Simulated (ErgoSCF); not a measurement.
**Li4H4 ((LiH)4 ring): PBELYP/6-31G**

What is the energy difference between two shapes of Li4H4 ((LiH)4 ring) at PBELYP/6-31G? 

The calculation is run with ErgoSCF 3.8.

5 further runs of the same task are left out: 2 that didn't finish, 3 set aside as unsound or not needed.

**1. The molecule**

Li4H4 has 8 atoms, charge 0, and is taken as a singlet. The shape comes from GFN2-xTB, which is rough for such elements, and wasn't checked as a minimum.

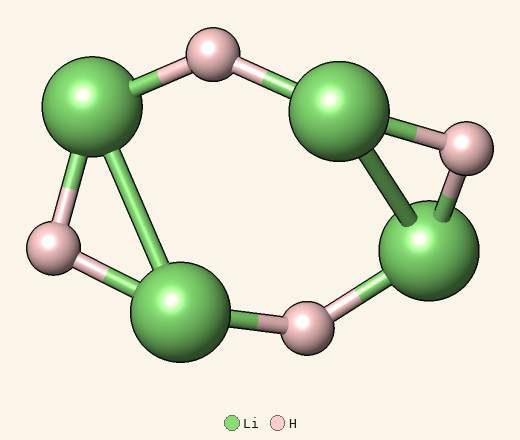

Viewed from a chosen angle; lithium green, hydrogen pink.

**2. A single-point energy at PBELYP/6-31G**

Input file mol.xyz:

```xyz
8
H4Li4
Li    -1.115520     0.420030     1.699040
H     -1.201690     1.151130     0.305550
Li    -0.324680     1.149850    -0.988510
H     -0.071580     0.353000    -2.302380
Li     0.409450    -1.062390    -1.735090
H      1.040870    -1.298550    -0.311700
Li     1.052250    -0.483230     1.022000
H      0.210880    -0.229830     2.311080
```

On the command line:

```bash
$ ergo -m mol.xyz -e 'set_nthreads("env")' -e 'basis = "6-31G"' -e 'scf.output_mulliken_pop = 1' -e 'scf.max_number_of_iterations = 100' -e 'use_6_d_functions = 1' -e 'scf.use_diagonalization = 1' -e 'tmpdir = "."' -e 'run "Combine pbex=1 lyp=1"'
```

The program printed:

```text
[...]
INMA  use_6_d_functions := 1
[...]
INSC Energy   1 =        -13.77300570659
[...]
INDE E_LUMO =         -0.05479737682
[...]
INSC Energy  10 =        -32.36161329507  ( diff     -0.000000000001577 )
[...]
RESC CONVERGED after  10 iterations.
RESC FINAL ENERGY:        -32.36161329507
[...]
INSC SCF: dipole_moment_x [atomic units] =      -0.04119574
INSC SCF: dipole_moment_y [atomic units] =      -0.02312291
INSC SCF: dipole_moment_z [atomic units] =      -0.01183072
[...]
```

Wall time 7.8 s (1 thread of Intel Xeon at 2.50GHz (Skylake/Cascade Lake), shared host); peak memory 0.27 GiB.

**3. The distorted shape, same level**

Input file molecule.xyz:

```xyz
8

Li    -1.147026     0.410605     1.681002
H     -1.198434     1.145895     0.317131
Li    -0.322535     1.146049    -1.012951
H     -0.081710     0.334620    -2.307034
Li     0.397047    -1.066412    -1.769676
H      1.041667    -1.274382    -0.331382
Li     1.075189    -0.460154     1.021087
H      0.213249    -0.212016     2.328691
```

On the command line:

```bash
$ ergo -m molecule.xyz -e 'set_nthreads(1)' -e 'charge = 0' -e 'tmpdir = "."' -e 'use_6_d_functions = 1' -e 'scf.max_number_of_iterations = 100' -e 'scf.output_mulliken_pop = 1' -e 'basis = "6-31G"' -e 'scf.use_diagonalization = 1' -e 'spin_polarization = 0' -e 'run "Combine pbex=1 lyp=1"'
```

The program printed:

```text
[...]
INMA  use_6_d_functions := 1
[...]
INSC Energy   1 =        -13.77000839839
[...]
INDE E_LUMO =         -0.05421131521
[...]
INSC Energy  11 =        -32.36317503621  ( diff     -0.000000000000163 )
[...]
RESC CONVERGED after  11 iterations.
RESC FINAL ENERGY:        -32.36317503621
[...]
INSC SCF: dipole_moment_x [atomic units] =      -0.04756420
INSC SCF: dipole_moment_y [atomic units] =      -0.04877524
INSC SCF: dipole_moment_z [atomic units] =      -0.09325162
[...]
```

Run time: 9 s. Hardware: 1 thread of Intel Xeon at 2.50GHz (Skylake/Cascade Lake), shared host; peak memory 0.27 GiB.

**4. Results**

At PBELYP/6-31G:

| quantity | value |
| --- | --- |
| first shape: total energy | -32.36161 Eh |
| first shape: dipole moment | 0.12 D |
| distorted shape: total energy | -32.36318 Eh |
| distorted shape: dipole moment | 0.29 D |
| energy change with the atoms displaced | -0.042 eV |

In words: With the atoms displaced the energy falls by 0.04 eV (1.0 kcal/mol). The first shape isn't relaxed at this level, so the change isn't measured from a minimum.
